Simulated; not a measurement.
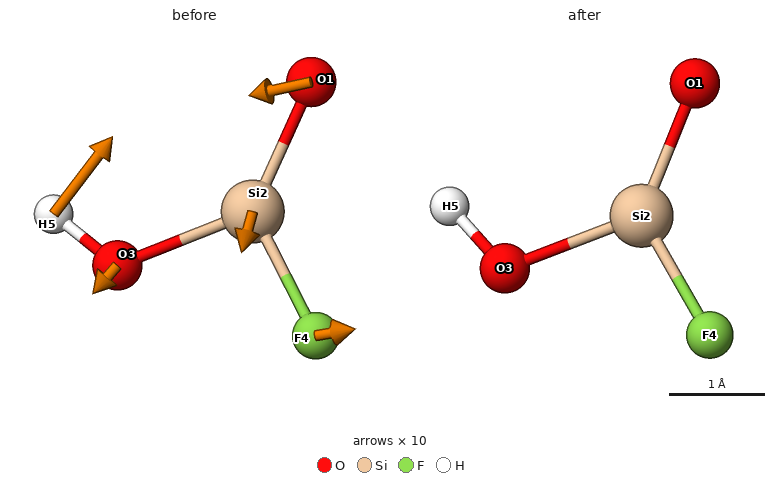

The structure of SiHO2F before (left) and after (right) a relaxation, at one scale. The orange arrows give the displacements, magnified 10 times.

The picture is a ball-and-stick view, seen at a tilt.

The calculation used RKS PBE0-D4/def2-TZVP. Set-up: force threshold 0.005 eV/Å; at most 200 steps.

**Describe what moved and what it gained.**

Over 6 geometry steps the energy falls by 0.79 kcal/mol. Largest force component: 0.73 eV/Å at the start, 0.00052 eV/Å at the end. H5 moves most after the best rigid fit: 0.10 Å. By element the largest moves are H 0.10 Å, O 0.07 Å, Si 0.05 Å, F 0.05 Å. Among the contacts that change: Si2–F4 1.582 → 1.567 Å, Si2–O3 1.597 → 1.608 Å, O3–H5 0.954 → 0.962 Å, O1–Si2 1.498 → 1.506 Å. Bond angles that change, for instance: Si2–O3–H5 123.2° → 115.3°, O3–Si2–F4 100.8° → 104.2°, O1–Si2–O3 132.4° → 129.1°.

Cost: the PBE0-D4/def2-TZVP relaxation behind this (5 atoms in its input) took 16 s (wall time) on 2 threads of Intel Xeon Platinum 8259CL. The host was shared with other jobs. The program was a development build.
